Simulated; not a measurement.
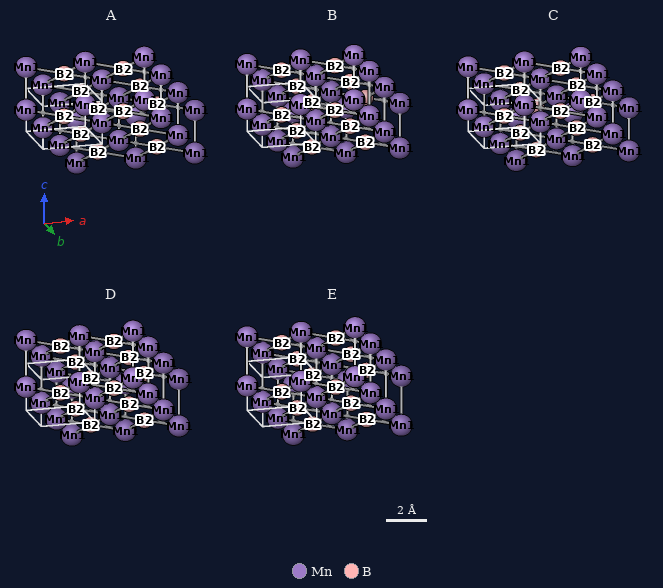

5 geometries from one relaxation of solid MnB (a generated structure, set up in P4/mmm) (coarse preliminary run), in shuffled order. The picture is a ball-and-stick view of the cell of the calculation, repeated 2 × 3 × 2 with one cell outlined, seen from a free direction.

Theory: DFT PBE, scalar-relativistic, plane waves, PAW. (plane-wave cutoff 420 eV; k-point mesh 6 × 6 × 8; occupations gaussian; smearing width 0.1 eV; collinear spin; cell and atoms relaxed; force threshold 0.04 eV/Å; at most 70 steps)

> Order the frames from highest to lowest energy.

A, C, B, D, E. They are steps 0, 1, 2, 3, 9, at +356 meV per atom, +178 meV per atom, +76.4 meV per atom, +21.0 meV per atom relative to the last. The energy falls by 356 meV per atom in 7 accepted moves (9 points after the start). All forces vanish by symmetry, so only the cell relaxes. Pressure: −20.78 GPa at the start and 0.07 GPa at the end. At 2 points the geometry stayed and the basis and grid were re-selected for the new cell (energy shift of 2.2 meV per atom at most each time). No atom moves by more than 0.005 Å relative to the cell. Cell: a = b 3.106 → 2.839 Å (−8.6 %), c 2.267 → 2.600 Å (+14.7 %). Volume −4.2 %. Near-neighbour distances that change, for instance: B2–B2 2.267 → 2.600 Å, Mn1–Mn1 2.267 → 2.600 Å, Mn1–B2 2.196 → 2.008 Å. The space group stays P4/mmm (No. 123).

Cost: the PBE cell relaxation behind this (2 atoms in its input) needed 13 s of wall time on one thread of AMD EPYC 9R45 (Zen 5), with a peak memory of 0.34 GiB. Command: `dft run input.yaml --threads 1 --pin off --max-ram 2560MiB --backend cpu --events-out ev --progress --plain --runs-dir out`. The host was shared, so the time is rough. The program was a development build.
